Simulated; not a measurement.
## Single-point calculation, with input and output: C$_{2}$H$_{5}$N

System: C$_{2}$H$_{5}$N.
Method: RKS PBE-D4/def2-TZVPP.

The geometry comes from this level: dihedral held, the rest relaxed at PBE0-D4/def2-TZVP.

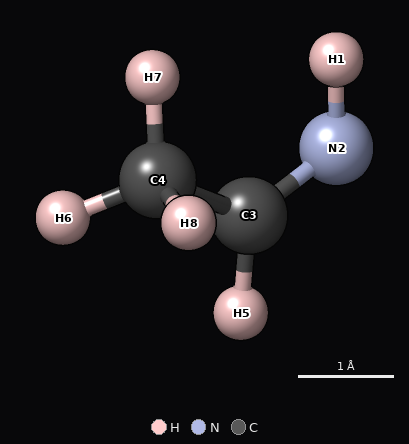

The structure as given in the input (ball-and-stick view, seen at a tilt; atoms are numbered from 1 in the order of the input).

### The input
```yaml
crystal:
  periodic: [false, false, false]
  atoms:
    - { symbol: H, position_ang: [-1.02692036, -1.23438768, -0.19128063] }
    - { symbol: "N", position_ang: [-1.22517813, -0.23530675, -0.09719462] }
    - { symbol: C, position_ang: [-0.15262762, 0.42183643, 0.01608209] }
    - { symbol: C, position_ang: [1.2435807, -0.10866077, 0.06868386] }
    - { symbol: H, position_ang: [-0.25193182, 1.5069543, 0.12670965] }
    - { symbol: H, position_ang: [1.93213063, 0.53528879, -0.48385078] }
    - { symbol: H, position_ang: [1.30414739, -1.12854108, -0.3156037] }
    - { symbol: H, position_ang: [1.59048486, -0.10990444, 1.10789137] }
basis:
  gaussian: { orbitals: def2-TZVPP }
hamiltonian:
  xc: pbe
  dispersion: d4
```

Launched with:
```bash
dft run input.yaml --threads 4 --pin off --max-ram 10240MiB --backend cpu --events-out ev --progress --plain --runs-dir out
```

### Log
```
Engine: dft, x86_64-unknown-linux-gnu
Functional definition: PBE
  parameter kappa = 0.804
  parameter beta = 0.06672455060314922
  exchange = pbe_x(kappa = kappa, mu = beta*pi^2/3)
  correlation = pbe_c(beta = beta)
810 factors; their error is unknown
mean field evaluation 1: about -3630.8482 eV, gradient 7.0e1 eV
mean field evaluation 2: about -3612.6712 eV, gradient 1.1e2 eV
mean field evaluation 4: about -3641.2778 eV, gradient 1.3e1 eV
mean field evaluation 8: about -3641.6747 eV, gradient 1.9e-1 eV
mean field evaluation 16: about -3641.6541 eV, gradient 1.9e-4 eV
mean field -3641.65408441 eV, -133.8283192001 hartree, gradient 3.3e-5 eV, S^2 0.000000; 0 other end points of the search recorded, 0 dependent functions left out
reference -3641.65411822 eV, -133.8283204428 hartree; 12, 12 occupied and 151, 151 virtual orbitals, 810 factors
Total energy: -3641.74874561 eV, -133.8317979352 hartree
```

### Key numbers

```csv
quantity,value
outcome,converged
total energy,−3641.7487 eV
mean-field energy,−3641.6541 eV
SCF solution under orbital rotations,stable
hardware,"4 threads of Intel Xeon @ 2.50GHz (Skylake/Cascade Lake), 189 GiB of memory available, shared host"
wall time,1.9 s (CPU time 5 s)
peak memory,0.15 GiB
```
